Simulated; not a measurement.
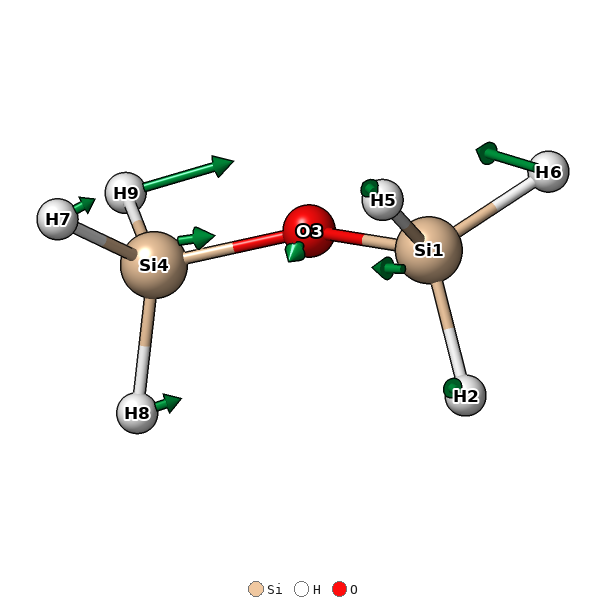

The arrows show one normal mode. Harmonic vibrations computed with RKS PBE0-D4/def2-TZVP at a stationary point of the same level.

### At what wavenumber does it lie?

602 cm⁻¹; it is mode 4 of 21 counted from the lowest.

Cost: a run of the PBE0-D4/def2-TZVP vibrational analysis behind this (9 atoms in its input) took 42 s (wall time) on 4 threads of Arm Neoverse V2. The host was shared, and the program was a development build.
